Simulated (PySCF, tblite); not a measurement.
# C11H17N2+, a complex of two parts: infrared bands, NMR shifts and interaction energy, part 2 of 4

tblite 0.8.0 and PySCF 2.14.0. Atoms count from 0, parts from 1.

## 4. Shielding tensors: PBE0/pcSseg-1

Job settings and geometry (Å):

```
{"job": {"kind": "nmr", "xc": "PBE0", "basis": "pcSseg-1"}, "charge": 1, "multiplicity": 1, "parts": [{"atoms": "0-12", "charge": 0, "multiplicity": 1}, {"atoms": "13-29", "charge": 1, "multiplicity": 1}]}
N      2.176054     0.524340     1.858069
C      1.187737     0.392002     1.283338
C     -0.015292     0.229357     0.581338
C     -0.452879    -1.054823     0.243564
C     -1.637568    -1.205835    -0.449405
C     -2.384567    -0.092305    -0.805574
C     -1.949723     1.181642    -0.469693
C     -0.767529     1.352016     0.223011
H      0.136497    -1.914852     0.525693
H     -1.980240    -2.194416    -0.712984
H     -3.309503    -0.217837    -1.347115
H     -2.534528     2.044303    -0.748990
H     -0.419683     2.339232     0.489301
C      3.959294     1.669915     4.182679
N      5.029110     0.896898     3.528738
C      5.186936     1.374651     2.144177
C      4.644604    -0.524797     3.503492
C      6.292188     1.063194     4.264939
H      3.813847     1.324227     5.203947
H      3.032102     1.536953     3.625454
H      4.215302     2.727336     4.202441
H      5.966006     0.810153     1.636373
H      5.455483     2.428964     2.136767
H      4.245210     1.242108     1.611826
H      5.412622    -1.115042     3.007804
H      3.706237    -0.630105     2.959183
H      4.512959    -0.898545     4.516933
H      6.582201     2.112411     4.284897
H      7.085636     0.491908     3.786363
H      6.180632     0.713274     5.289812
```

With the program's defaults for keys left out, this is: GIAO PBE0/pcSseg-1 NMR shielding, non-relativistic, gas phase.

The program printed:

```text
coarse grid: 24616 points
cycle   1  E = -537.7921578213  dE =  2.114e+00  |g| = 5.933e-01  |ddm| = 4.953e+00
cycle   2  E = -537.6815614037  dE =  1.106e-01  |g| = 9.626e-01  |ddm| = 1.185e+00
cycle   3  E = -537.8627851612  dE = -1.812e-01  |g| = 2.056e-01  |ddm| = 6.897e-01
cycle   4  E = -537.8710910767  dE = -8.306e-03  |g| = 8.052e-02  |ddm| = 1.955e-01
cycle   5  E = -537.8723783245  dE = -1.287e-03  |g| = 1.801e-02  |ddm| = 5.980e-02
cycle   6  E = -537.8724510963  dE = -7.277e-05  |g| = 4.397e-03  |ddm| = 2.040e-02
cycle   7  E = -537.8724553277  dE = -4.231e-06  |g| = 1.670e-03  |ddm| = 5.144e-03
final grid: 236600 points
cycle   8  E = -537.9496976074  dE = -8.965e-05  |g| = 1.110e-02  |ddm| = 6.728e-02
cycle   9  E = -537.9496944149  dE =  3.193e-06  |g| = 1.172e-02  |ddm| = 2.105e-02
cycle  10  E = -537.9497284776  dE = -3.406e-05  |g| = 1.729e-03  |ddm| = 1.101e-02
cycle  11  E = -537.9497292203  dE = -7.426e-07  |g| = 4.628e-04  |ddm| = 1.883e-03
cycle  12  E = -537.9497292754  dE = -5.516e-08  |g| = 1.173e-04  |ddm| = 5.630e-04
cycle  13  E = -537.9497292789  dE = -3.479e-09  |g| = 4.607e-05  |ddm| = 1.701e-04
cycle  14  E = -537.9497292793  dE = -3.956e-10  |g| = 2.341e-05  |ddm| = 5.030e-05
converged SCF energy = -537.9497292793

GIAO shielding tensors (ppm)
atom      isotropic    diamagn.    paramagn.     s11        s22        s33       span
  0 N      -12.157     345.570    -357.727   -158.764   -119.216    241.508    400.273
  1 C       55.075     267.091    -212.016    -68.713    -49.230    283.167    351.880
  2 C       77.322     260.835    -183.513    -20.374     79.871    172.469    192.843
  3 C       45.614     250.695    -205.081    -65.548     26.864    175.526    241.074
  4 C       50.282     254.501    -204.219    -59.577     27.571    182.852    242.428
  5 C       42.962     254.163    -211.201    -68.980     16.185    181.682    250.662
  6 C       50.282     254.369    -204.087    -59.575     27.554    182.867    242.442
  7 C       45.647     249.658    -204.011    -65.453     26.783    175.612    241.064
  8 H       23.549      33.208      -9.660     19.832     22.478     28.336      8.504
  9 H       23.603      30.535      -6.932     20.079     23.913     26.817      6.738
 10 H       23.361      29.403      -6.042     20.145     23.631     26.306      6.161
 11 H       23.602      29.792      -6.190     20.070     23.923     26.814      6.744
 12 H       23.540      32.360      -8.820     19.789     22.503     28.327      8.538
 13 C      134.683     257.907    -123.224    106.792    112.156    185.100     78.307
 14 N      203.455     320.134    -116.679    202.792    203.176    204.396      1.603
 15 C      134.661     261.855    -127.194    106.708    112.255    185.020     78.312
 16 C      134.690     260.698    -126.008    106.798    112.027    185.246     78.448
 17 C      130.105     227.511     -97.406    101.674    101.810    186.832     85.157
 18 H       28.988      33.191      -4.203     25.521     26.414     35.029      9.508
 19 H       26.638      37.118     -10.480     20.337     25.831     33.747     13.410
 20 H       28.979      33.417      -4.438     25.399     26.324     35.214      9.816
 21 H       28.998      36.113      -7.115     25.569     26.391     35.034      9.465
 22 H       28.990      35.613      -6.623     25.502     26.320     35.147      9.645
 23 H       26.595      39.341     -12.747     20.451     25.614     33.719     13.269
 24 H       28.972      35.499      -6.527     25.333     26.371     35.211      9.878
 25 H       26.675      38.755     -12.080     20.074     26.124     33.827     13.752
 26 H       28.974      34.702      -5.729     25.359     26.416     35.146      9.787
 27 H       28.677      16.397      12.281     24.876     25.878     35.278     10.403
 28 H       28.683      16.849      11.834     24.961     25.816     35.272     10.311
 29 H       28.682      16.203      12.479     25.011     25.768     35.268     10.257

== part 1 alone, relaxed ==
coarse grid: 11768 points
cycle   1  E = -323.9678627146  dE =  1.458e+00  |g| = 4.357e-01  |ddm| = 3.736e+00
cycle   2  E = -323.8476281928  dE =  1.202e-01  |g| = 8.745e-01  |ddm| = 1.304e+00
cycle   3  E = -324.0131852525  dE = -1.656e-01  |g| = 1.239e-01  |ddm| = 8.262e-01
cycle   4  E = -324.0167817352  dE = -3.596e-03  |g| = 3.634e-02  |ddm| = 1.492e-01
cycle   5  E = -324.0170857525  dE = -3.040e-04  |g| = 9.708e-03  |ddm| = 5.342e-02
cycle   6  E = -324.0171091855  dE = -2.343e-05  |g| = 1.707e-03  |ddm| = 1.098e-02
cycle   7  E = -324.0171097502  dE = -5.647e-07  |g| = 7.099e-04  |ddm| = 1.828e-03
final grid: 116312 points
cycle   8  E = -324.0634388369  dE = -2.690e-05  |g| = 6.309e-03  |ddm| = 4.509e-02
cycle   9  E = -324.0634383057  dE =  5.312e-07  |g| = 6.603e-03  |ddm| = 1.513e-02
cycle  10  E = -324.0634493152  dE = -1.101e-05  |g| = 8.812e-04  |ddm| = 7.483e-03
cycle  11  E = -324.0634494946  dE = -1.793e-07  |g| = 3.950e-04  |ddm| = 1.235e-03
cycle  12  E = -324.0634495314  dE = -3.683e-08  |g| = 1.203e-04  |ddm| = 4.197e-04
cycle  13  E = -324.0634495340  dE = -2.570e-09  |g| = 5.294e-05  |ddm| = 1.367e-04
cycle  14  E = -324.0634495346  dE = -6.359e-10  |g| = 1.008e-05  |ddm| = 4.417e-05
converged SCF energy = -324.0634495346

GIAO shielding tensors (ppm)
atom      isotropic    diamagn.    paramagn.     s11        s22        s33       span
  0 N      -48.703     340.863    -389.566   -200.720   -181.300    235.910    436.630
  1 C       62.451     257.769    -195.318    -61.029    -44.658    293.039    354.068
  2 C       69.088     258.261    -189.173    -36.260     70.261    173.264    209.524
  3 C       46.962     248.396    -201.434    -62.420     28.752    174.555    236.975
  4 C       52.364     253.109    -200.745    -58.357     34.609    180.839    239.196
  5 C       49.139     252.839    -203.700    -62.330     29.580    180.168    242.498
  6 C       52.362     253.102    -200.739    -58.325     34.573    180.839    239.164
  7 C       46.965     248.387    -201.422    -62.399     28.734    174.560    236.958
  8 H       23.718      30.379      -6.661     20.326     23.012     27.817      7.491
  9 H       23.939      29.857      -5.918     20.649     24.304     26.865      6.216
 10 H       23.864      29.842      -5.978     20.752     24.090     26.749      5.997
 11 H       23.940      29.855      -5.915     20.648     24.307     26.866      6.218
 12 H       23.715      30.374      -6.659     20.326     23.010     27.810      7.484

== part 2 alone, relaxed ==
coarse grid: 12848 points
cycle   1  E = -213.7906100354  dE =  6.389e-01  |g| = 4.493e-01  |ddm| = 3.192e+00
cycle   2  E = -213.7548429774  dE =  3.577e-02  |g| = 6.509e-01  |ddm| = 6.744e-01
cycle   3  E = -213.8330502845  dE = -7.821e-02  |g| = 3.142e-02  |ddm| = 3.336e-01
cycle   4  E = -213.8331950737  dE = -1.448e-04  |g| = 1.857e-02  |ddm| = 3.407e-02
cycle   5  E = -213.8332796986  dE = -8.462e-05  |g| = 3.180e-03  |ddm| = 1.482e-02
cycle   6  E = -213.8332820735  dE = -2.375e-06  |g| = 1.306e-04  |ddm| = 2.865e-03
final grid: 120288 points
cycle   7  E = -213.8622491460  dE = -4.748e-05  |g| = 9.230e-03  |ddm| = 2.592e-02
cycle   8  E = -213.8622473750  dE =  1.771e-06  |g| = 9.631e-03  |ddm| = 1.286e-02
cycle   9  E = -213.8622706351  dE = -2.326e-05  |g| = 4.277e-04  |ddm| = 6.746e-03
cycle  10  E = -213.8622706591  dE = -2.399e-08  |g| = 2.808e-04  |ddm| = 4.642e-04
cycle  11  E = -213.8622706742  dE = -1.509e-08  |g| = 2.687e-05  |ddm| = 1.536e-04
cycle  12  E = -213.8622706743  dE = -1.295e-10  |g| = 1.099e-06  |ddm| = 1.879e-05
converged SCF energy = -213.8622706743

GIAO shielding tensors (ppm)
atom      isotropic    diamagn.    paramagn.     s11        s22        s33       span
  0 C      131.407     250.957    -119.550    103.807    103.856    186.558     82.751
  1 N      202.832     320.746    -117.914    202.722    202.875    202.899      0.177
  2 C      131.383     250.966    -119.584    103.778    103.828    186.541     82.763
  3 C      131.372     250.960    -119.588    103.732    103.852    186.534     82.802
  4 C      131.378     250.958    -119.580    103.743    103.861    186.530     82.788
  5 H       28.520      30.639      -2.120     24.921     25.719     34.919      9.998
  6 H       28.521      30.642      -2.121     24.922     25.722     34.919      9.997
  7 H       28.521      30.638      -2.117     24.919     25.720     34.925     10.006
  8 H       28.521      30.644      -2.123     24.922     25.722     34.919      9.997
  9 H       28.519      30.642      -2.123     24.922     25.719     34.917      9.995
 10 H       28.522      30.643      -2.120     24.922     25.721     34.923     10.001
 11 H       28.516      30.633      -2.117     24.916     25.715     34.918     10.002
 12 H       28.517      30.639      -2.122     24.920     25.718     34.914      9.995
 13 H       28.516      30.637      -2.120     24.918     25.716     34.916      9.998
 14 H       28.516      30.635      -2.119     24.917     25.716     34.914      9.998
 15 H       28.517      30.638      -2.121     24.918     25.718     34.914      9.996
 16 H       28.518      30.634      -2.116     24.917     25.717     34.920     10.003
```

Run time: 2.3 min. Hardware: 1 thread of Arm Neoverse V2, shared host; peak memory 1.6 GiB.

The references, computed at this level on geometries of the same kind, shield at (ppm): ¹H TMS 31.72, ¹³C TMS 186.9, ¹⁵N NH3 267.7. Their shielding less the atom's gives the shift. The references are single molecules in the gas phase, so shifts against H2O, NH3, PH3, H3PO4 or CFCl3 are not on the usual liquid scales and can be off by tens of ppm.

| atoms | environment | σ (ppm) | δ (ppm) |
| --- | --- | --- | --- |
| C5 | carbon bonded to 2 C, H | 43.0 | 144.0 |
| C3 | carbon bonded to 2 C, H | 45.6 | 141.3 |
| C7 | carbon bonded to 2 C, H | 45.6 | 141.3 |
| C6 | carbon bonded to 2 C, H | 50.3 | 136.6 |
| C4 | carbon bonded to 2 C, H | 50.3 | 136.6 |
| C1 | carbon bonded to C, N | 55.1 | 131.9 |
| C2 | carbon bonded to 3 C | 77.3 | 109.6 |
| C17 | carbon bonded to N, 3 H | 130.1 | 56.8 |
| C15 | carbon bonded to N, 3 H | 134.7 | 52.3 |
| C13 | carbon bonded to N, 3 H | 134.7 | 52.2 |
| C16 | carbon bonded to N, 3 H | 134.7 | 52.2 |
| H10 | hydrogen on a carbon bonded to 2 C | 23.36 | 8.36 |
| H12 | hydrogen on a carbon bonded to 2 C | 23.54 | 8.18 |
| H8 | hydrogen on a carbon bonded to 2 C | 23.55 | 8.17 |
| H11 | hydrogen on a carbon bonded to 2 C | 23.60 | 8.11 |
| H9 | hydrogen on a carbon bonded to 2 C | 23.60 | 8.11 |
| H23 | hydrogen on a carbon bonded to N | 26.59 | 5.12 |
| H19 | hydrogen on a carbon bonded to N | 26.64 | 5.08 |
| H25 | hydrogen on a carbon bonded to N | 26.68 | 5.04 |
| H27 | hydrogen on a carbon bonded to N | 28.68 | 3.04 |
| H29 | hydrogen on a carbon bonded to N | 28.68 | 3.03 |
| H28 | hydrogen on a carbon bonded to N | 28.68 | 3.03 |
| H24 | hydrogen on a carbon bonded to N | 28.97 | 2.75 |
| H26 | hydrogen on a carbon bonded to N | 28.97 | 2.74 |
| H20 | hydrogen on a carbon bonded to N | 28.98 | 2.74 |
| H18 | hydrogen on a carbon bonded to N | 28.99 | 2.73 |
| H22 | hydrogen on a carbon bonded to N | 28.99 | 2.73 |
| H21 | hydrogen on a carbon bonded to N | 29.00 | 2.72 |
| N0 | nitrogen bonded to C | -12.2 | 279.9 |
| N14 | nitrogen bonded to 4 C | 203.5 | 64.3 |

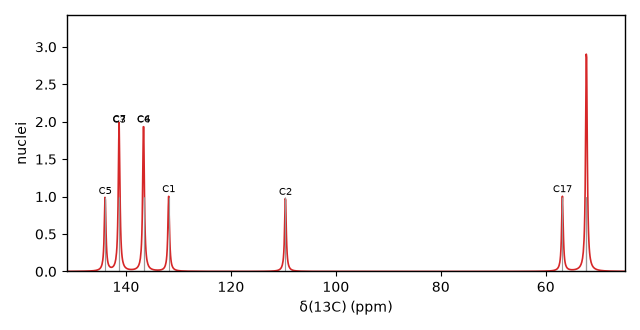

¹³C lines at the computed shifts, without couplings. Lines are broadened to a width of 0.37 ppm (Lorentzian).

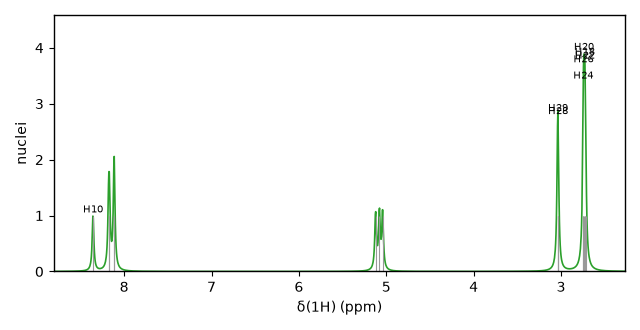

¹H lines at the computed shifts, without couplings. Lines are broadened to a width of 0.02 ppm (Lorentzian).

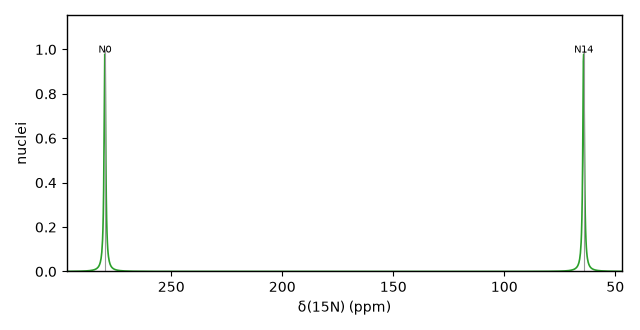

¹⁵N lines at the computed shifts, without couplings. Lines are broadened to a width of 0.86 ppm (Lorentzian).

Charges from the same density, by scheme (e):

| atoms | Mulliken | IAO | Hirshfeld | ESP fit |
| --- | --- | --- | --- | --- |
| N0 | -0.45 | -0.33 | -0.17 | -0.43 |
| C1 | 0.31 | 0.21 | 0.12 | 0.24 |
| C2 | -0.27 | -0.07 | 0.00 | 0.16 |
| C3 | 0.04 | -0.12 | -0.02 | -0.23 |
| C4 | -0.07 | -0.14 | -0.03 | -0.10 |
| C5 | -0.04 | -0.11 | -0.01 | -0.09 |
| C6 | -0.07 | -0.14 | -0.03 | -0.11 |
| C7 | 0.04 | -0.12 | -0.02 | -0.21 |
| C13 | -0.12 | -0.32 | -0.04 | -0.53 |
| N14 | -0.62 | 0.09 | 0.12 | 0.30 |
| C15 | -0.12 | -0.33 | -0.04 | -0.49 |
| C16 | -0.12 | -0.32 | -0.04 | -0.53 |
| C17 | -0.10 | -0.32 | -0.03 | -0.54 |

Mulliken charges:

N0 -0.45; C1 0.31; C2 -0.27; C3 0.04; C4 -0.07; C5 -0.04; C6 -0.07; C7 0.04; H8 0.10; H9 0.12; H10 0.12; H11 0.12; H12 0.10; C13 -0.12; N14 -0.62; C15 -0.12; C16 -0.12; C17 -0.10; H18 0.16; H19 0.20; H20 0.16; H21 0.16; H22 0.16; H23 0.20; H24 0.16; H25 0.20; H26 0.16; H27 0.16; H28 0.16; H29 0.16

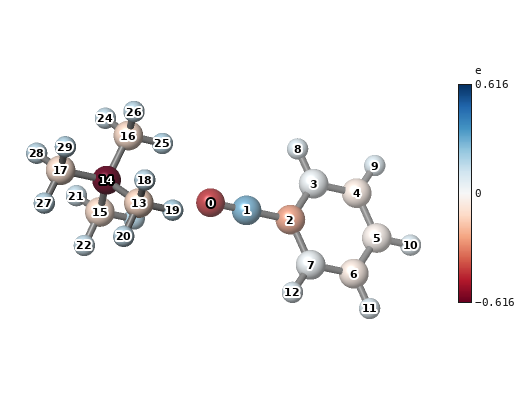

Mulliken charges, as colours on the atoms.

Mayer bond orders: N0–C1 2.85, C1–C2 1.10, C2–C3 1.34, C3–C4 1.46, C4–C5 1.42, C5–C6 1.42, C6–C7 1.46, C7–C2 1.34, C13–N14 0.87, N14–C15 0.87, N14–C16 0.87, N14–C17 0.88.

Ring of atoms C2, C3, C4, C5, C6, C7: NICS(0) -8.7, NICS(1) -11.3, NICS(1)zz -28.0 ppm (means of both faces).

Against the parts alone, each relaxed by itself:

| atom | σ alone (ppm) | σ in the cluster | shift on binding (ppm) |
| --- | --- | --- | --- |
| N0 | -48.70 | -12.16 | -36.55 |
| C2 | 69.09 | 77.32 | -8.23 |
| C1 | 62.45 | 55.07 | +7.38 |
| C5 | 49.14 | 42.96 | +6.18 |
| C16 | 131.37 | 134.69 | -3.32 |
| H23 | 28.52 | 26.59 | +1.93 |
| H19 | 28.52 | 26.64 | +1.88 |
| H25 | 28.52 | 26.68 | +1.84 |
| H10 | 23.86 | 23.36 | +0.50 |

[end of part 2 of 4]
